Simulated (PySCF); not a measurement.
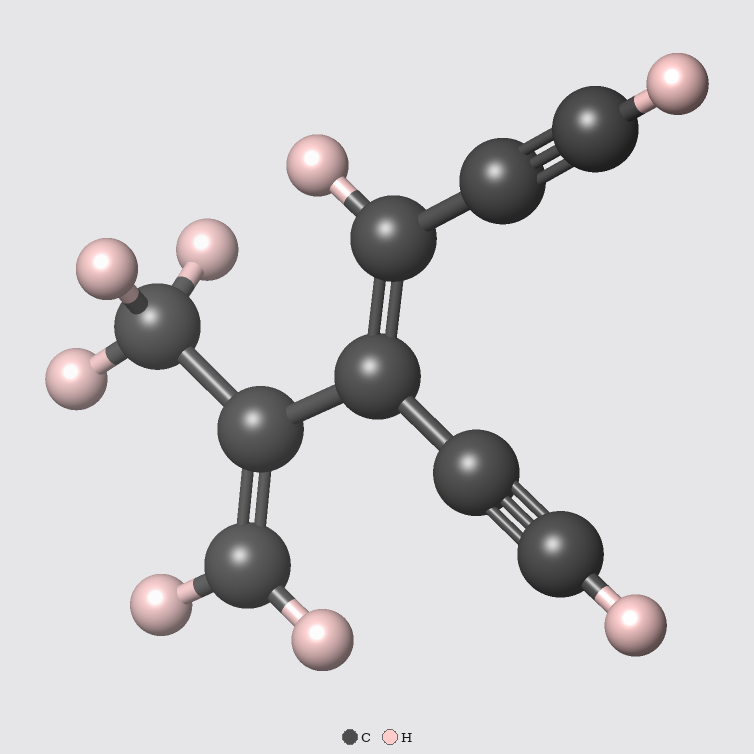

A ball-and-stick model of a molecule. Double and triple bonds are drawn as two and three sticks.

Describe the molecule.

Formula C9H8. SMILES: `C#C/C=C(\C#C)C(=C)C`. It has no ring. Among its groups: alkene, alkyne. This geometry has Cs symmetry. Coordination: 4 C linear; 4 C trigonal planar; 1 C tetrahedral.

The parts below concern this one geometry. Atoms keep their numbers from picture to picture. The computed structure is the end point of a PBE0-D3(BJ)/def2-SVP optimisation. No frequency run is at hand to confirm it as a minimum.

### Levels of theory compared

No frequency run is at hand to confirm it as a minimum. Program: PySCF 2.14.0.

Compare HOMO energy (eV) at these levels: CAM-B3LYP/def2-SVPD; CAM-B3LYP/def2-SVPD in acetonitrile (IEF-PCM); CAM-B3LYP/def2-SVPD in dichloromethane (IEF-PCM); PBE0/pcSseg-1 in acetonitrile (IEF-PCM); PBE0/pcSseg-1 in dichloromethane (IEF-PCM).

```tsv
level	HOMO energy (eV)
CAM-B3LYP/def2-SVPD	−7.64
CAM-B3LYP/def2-SVPD in acetonitrile (IEF-PCM)	−7.75
CAM-B3LYP/def2-SVPD in dichloromethane (IEF-PCM)	−7.72
PBE0/pcSseg-1 in acetonitrile (IEF-PCM)	−6.64
PBE0/pcSseg-1 in dichloromethane (IEF-PCM)	−6.61
```

### NMR shielding

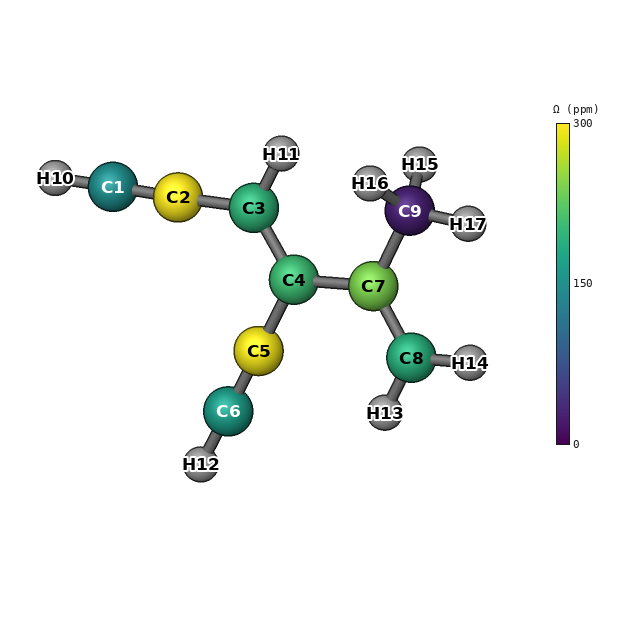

The C atoms are coloured by the span of their shielding tensor. No frequency run is at hand to confirm it as a minimum. Properties computed with GIAO PBE0/pcSseg-1 NMR shielding, non-relativistic, IEF-PCM dichloromethane (PySCF 2.14.0). Principal shieldings σ11 ≤ σ22 ≤ σ33, span Ω = σ33 − σ11, skew κ = 3(σiso − σ22)/Ω.

Give the shielding tensors of the C atoms.

| atom | σ11 | σ22 | σ33 | σiso | Ω | κ |
| --- | --- | --- | --- | --- | --- | --- |
| C1 | 30.0 | 41.4 | 177.2 | 82.9 | 147.2 | 0.84 |
| C2 | −0.7 | 3.3 | 296.5 | 99.7 | 297.2 | 0.97 |
| C3 | −41.2 | 70.2 | 156.0 | 61.7 | 197.1 | −0.13 |
| C4 | −67.6 | 53.7 | 139.3 | 41.8 | 207.0 | −0.17 |
| C5 | 4.1 | 4.9 | 298.3 | 102.5 | 294.2 | 0.99 |
| C6 | 24.0 | 42.6 | 190.8 | 85.8 | 166.8 | 0.78 |
| C7 | −81.7 | 30.4 | 158.7 | 35.8 | 240.4 | 0.07 |
| C8 | −44.4 | 60.5 | 147.5 | 54.5 | 191.9 | −0.09 |
| C9 | 154.6 | 154.9 | 182.7 | 164.1 | 28.0 | 0.98 |

Shieldings and span in ppm.

### Charges

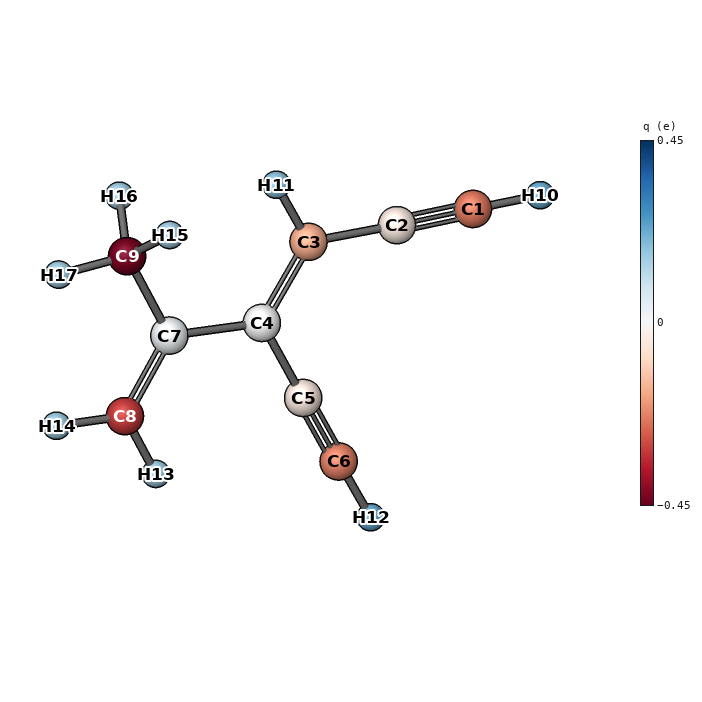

Atoms are coloured by their IAO charges. No frequency run is at hand to confirm it as a minimum. Level of theory: PBE0/pcSseg-1 in acetonitrile (IEF-PCM) (PySCF 2.14.0).

List the IAO charges.

```json
{"atom": "C1", "value (e)": "−0.23"}
{"atom": "C2", "value (e)": "−0.04"}
{"atom": "C3", "value (e)": "−0.16"}
{"atom": "C4", "value (e)": "0.00"}
{"atom": "C5", "value (e)": "−0.04"}
{"atom": "C6", "value (e)": "−0.22"}
{"atom": "C7", "value (e)": "0.02"}
{"atom": "C8", "value (e)": "−0.31"}
{"atom": "C9", "value (e)": "−0.43"}
{"atom": "H10", "value (e)": "0.22"}
{"atom": "H11", "value (e)": "0.19"}
{"atom": "H12", "value (e)": "0.23"}
{"atom": "H13", "value (e)": "0.16"}
{"atom": "H14", "value (e)": "0.16"}
{"atom": "H15", "value (e)": "0.16"}
{"atom": "H16", "value (e)": "0.16"}
{"atom": "H17", "value (e)": "0.16"}
```

Wall time of the runs with 17 atoms in the input: PBE0/pcSseg-1 NMR shielding (2 runs), 44 to 50 s each; TDDFT CAM-B3LYP/def2-SVPD (3 runs), 77 s to 1.7 min each; PBE0-D3(BJ)/def2-SVP geometry optimisation, 87 s. They ran on one thread (processor not recorded). This isn't a like-for-like benchmark.
